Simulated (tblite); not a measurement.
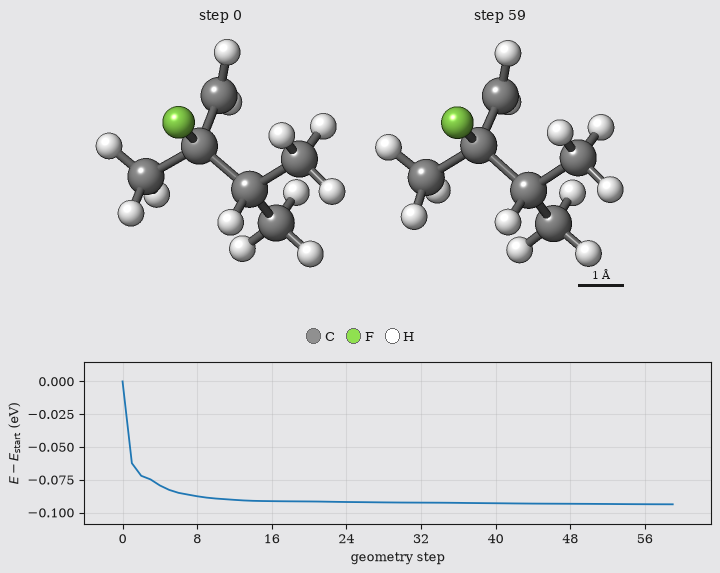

First and last geometry of a relaxation of C6H12F (multiplicity 2), with the history of the run. Style: ball-and-stick. Shown at a tilt.

All numbers below come from GFN2-xTB geometry optimisation, gas phase (tblite 0.8.0). 

Read the history and describe the run.

It converged. The atom that moves furthest after the best rigid fit is an H atom (0.14 Å). By element the largest moves are H 0.14 Å, C 0.07 Å, F 0.03 Å. Among the contacts that change: C–C 1.507 → 1.468 Å, C–F 1.374 → 1.401 Å, C–C 1.537 → 1.563 Å, C–H 1.091 → 1.071 Å. Among the angles between lasting bonds that change: C–C–C 108.7° → 111.9°, C–C–H 105.6° → 108.6°, C–C–C 112.4° → 109.9°. The energy falls by 0.094 eV in 59 geometry steps. Cost: 0.27 s on 1 thread of Arm Neoverse V2 (shared host).
